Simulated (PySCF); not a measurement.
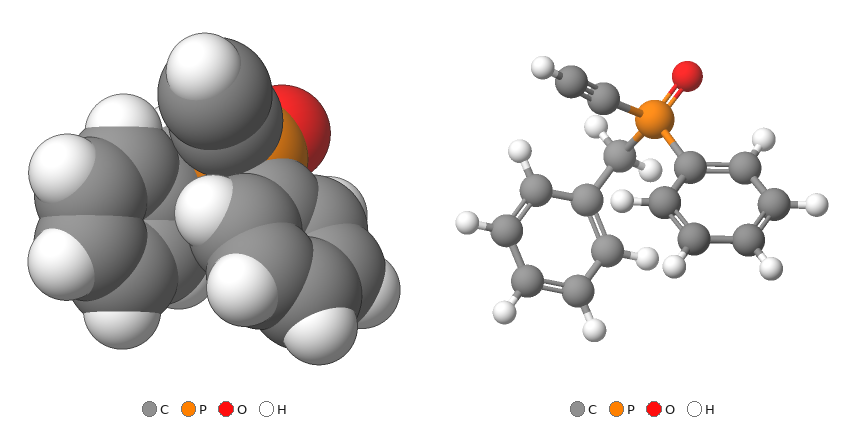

Two views of one molecule.

Computed geometry: GFN2-xTB optimisation. No frequency run is at hand to confirm it as a minimum.

Count the atoms of each element.

C15H13OP, 30 atoms: 15 carbon, 13 hydrogen, 1 oxygen and 1 phosphorus.

Does it have rings?

Independent rings (smallest set): 2 of 6 members, 2 of them aromatic.

Write the SMILES.

C#C[P@](=O)(Cc1ccccc1)c1ccccc1

Name some functional groups or characteristic bonds that it holds.

Among them: alkyne.

Count the bonded pairs by element.

14 C–C, 13 C–H, 3 C–P, 1 O–P.

The parts below concern this one geometry. Atoms keep their numbers from picture to picture.

**Geometry**

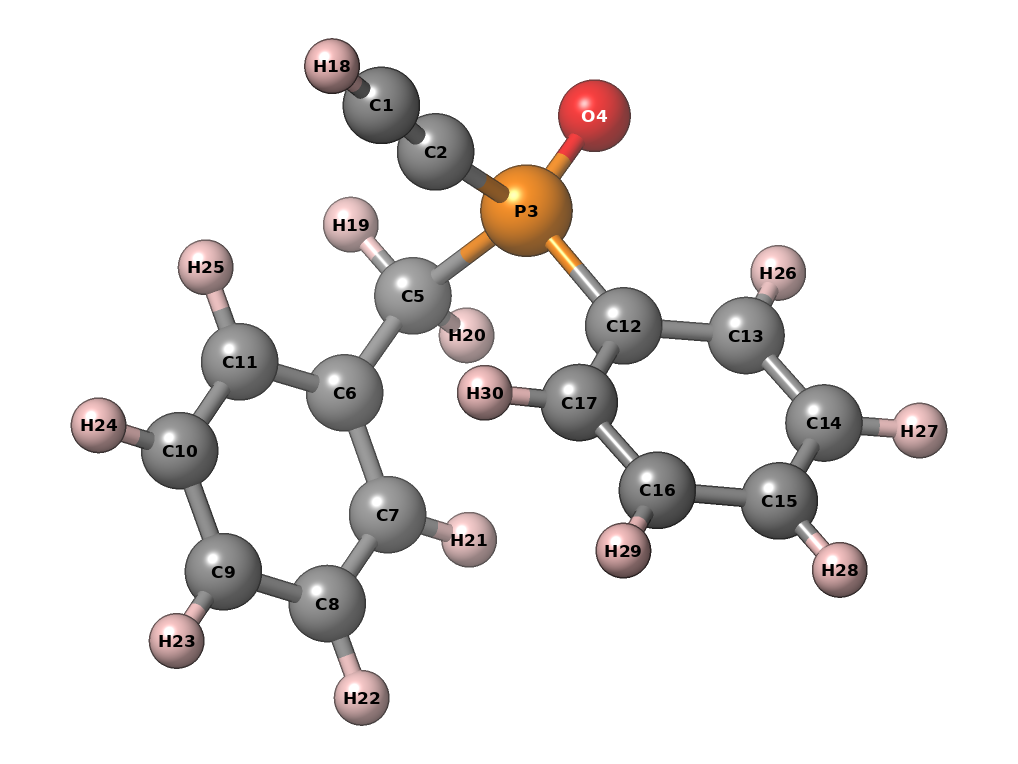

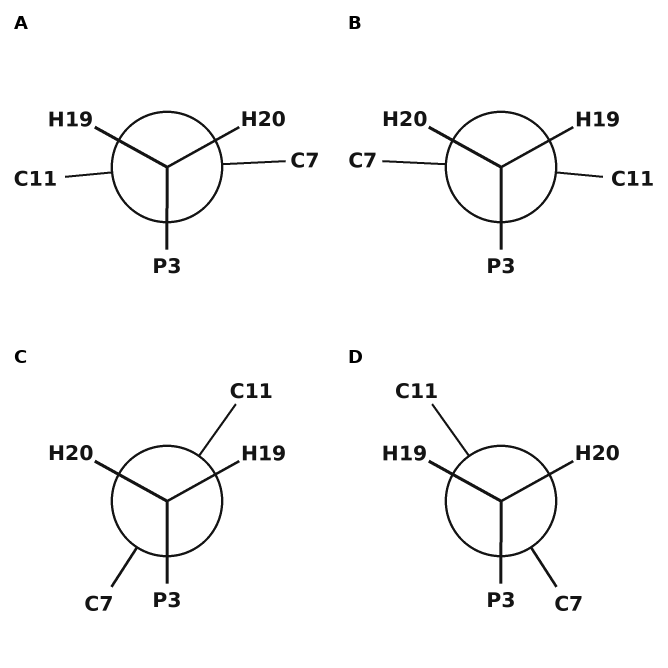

Atoms fade into the background with distance from the viewer. Bonds that would overlap in a projection are set slightly apart. No frequency run is at hand to confirm it as a minimum.

Which Newman projection shows the view along C5–C6, with C5 in front?

A. The torsion angle P3–C5–C6–C7 is −93°, about perpendicular.

**Electronic properties**

No frequency run is at hand to confirm it as a minimum. Properties computed with KT3/pcSseg-1, gas phase (PySCF 2.14.0).

Computed properties:

- dipole moment: 4.11 D
- HOMO energy (Kohn–Sham orbital): −6.00 eV
- LUMO energy (Kohn–Sham orbital): −1.79 eV
- HOMO–LUMO gap: 4.21 eV

**NMR shielding**

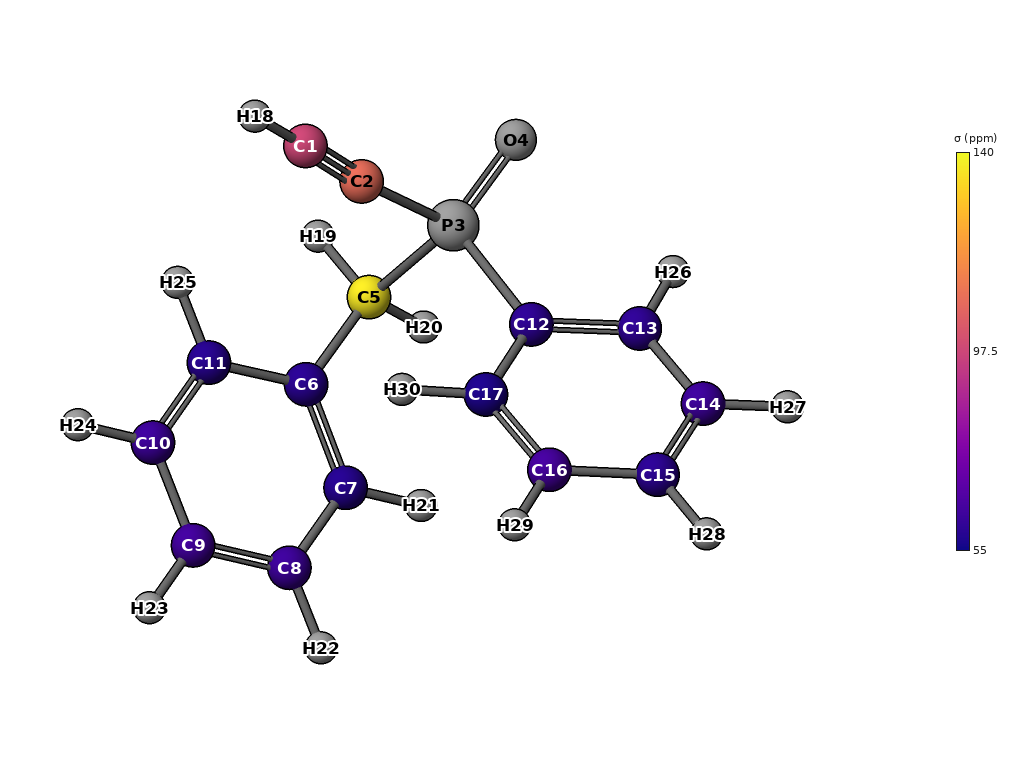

Atoms are coloured by their isotropic NMR shieldings (C only, the others grey). No frequency run is at hand to confirm it as a minimum. Properties computed with GIAO KT3/pcSseg-1 NMR shielding, non-relativistic, gas phase (PySCF 2.14.0).

Which C atom is the most shielded (lowest chemical shift)?

C5 (136.5 ppm).

Which C atom is the least shielded (highest chemical shift)?

C17 (57.5 ppm).

How wide is the range of C shifts?

79.0 ppm.

List the isotropic NMR shieldings of the C atoms.

```csv
atom,σ (ppm)
C1,97.8
C2,108.6
C5,136.5
C6,59.6
C7,58.8
C8,63.0
C9,64.3
C10,63.1
C11,59.2
C12,60.2
C13,60.5
C14,63.1
C15,59.8
C16,64.9
C17,57.5
```

**Ring current**

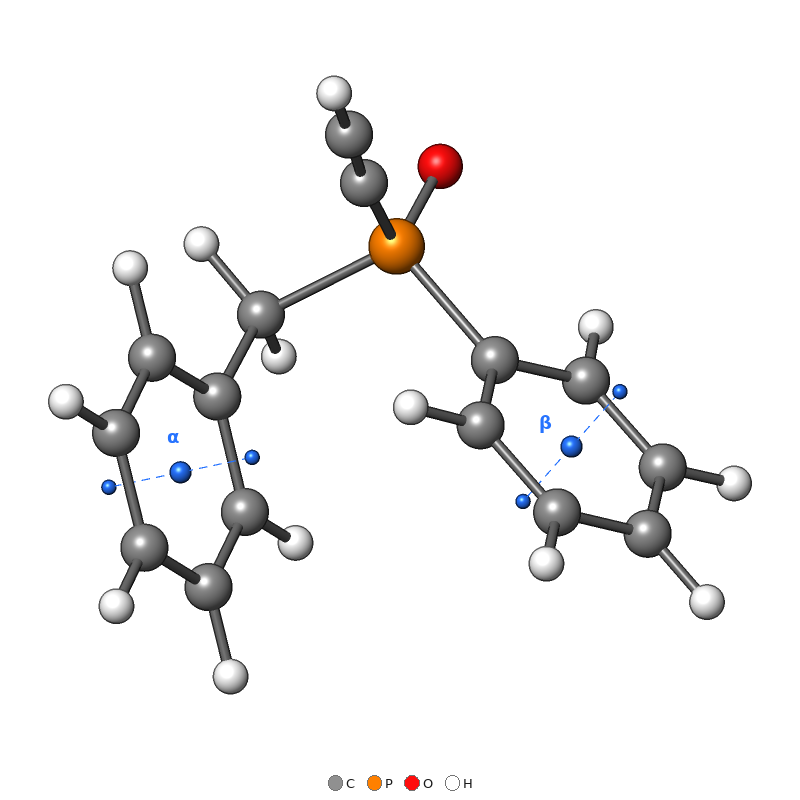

The small points mark where nucleus-independent chemical shifts (NICS) were computed: at the centre of each lettered ring and 1 Å above and below it. No frequency run is at hand to confirm it as a minimum. Level of theory: GIAO KT3/pcSseg-1 NMR shielding, non-relativistic, gas phase (PySCF 2.14.0).

Give NICS(0), NICS(1) and the out-of-plane component NICS(1)zz for each ring (means of the two sides).

```json
{"ring": "α", "members": "C6", "NICS(0)": "−8.5", "NICS(1)": "−10.5", "NICS(1)zz": "−28.1"}
{"ring": "β", "members": "C6", "NICS(0)": "−8.7", "NICS(1)": "−11.1", "NICS(1)zz": "−28.0"}
```

Values in ppm.

What do the values say about the ring currents?

Ring α: diatropic, as in an aromatic ring. Ring β: diatropic, as in an aromatic ring. NICS is one index among several.

The geometry is semi-empirical. Around P such bond lengths and angles can be off by a tenth of an ångström or more and by several degrees, and values that hang on the shape move with them.

Timing: the KT3/pcSseg-1 NMR shielding run behind this (30 atoms in its input) took 44 s of wall time on one thread of Intel Xeon Platinum 8488C, with a peak memory of 0.62 GiB. The host was shared, so the time is rough.
